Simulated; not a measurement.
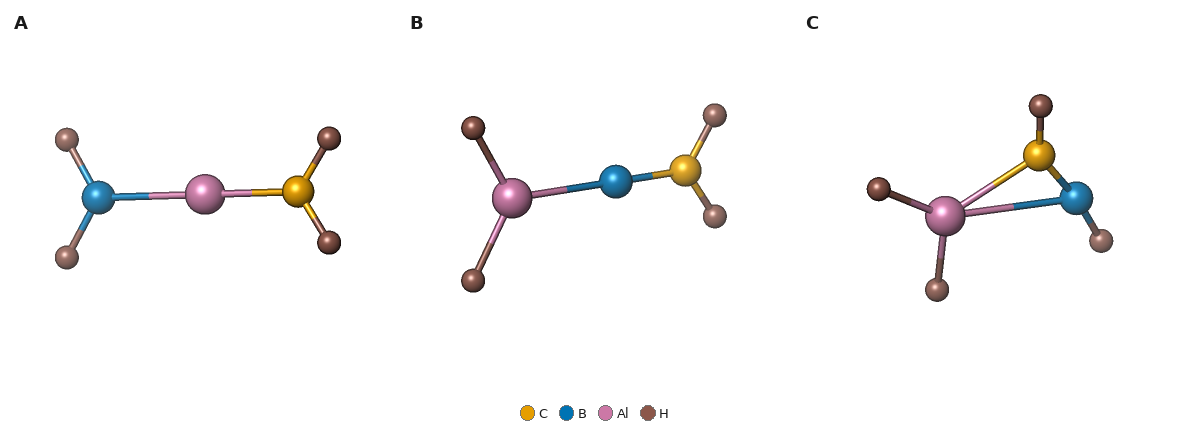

3 stationary structures of one formula. Geometries: PBE0-D4/def2-TZVP. Electronic energies: RHF-CCSD(T) (frozen core)/def2-TZVPP, without zero-point energy. No frequency run is at hand to confirm each as a minimum. Each is one conformer, not always the lowest.

Which structure is the most stable?

Answer. C is lowest (Cs); B lies 66.9 kJ/mol above it (C2v), A lies 158.3 kJ/mol above it (C2v).

Time and hardware: 3 timed runs behind this (CCSD(T)/def2-TZVPP; inputs of 7 atoms) needed 9.5 to 14 s of wall time each, on 2 threads of Arm Neoverse V2. The hosts were shared, and the program was a development build.
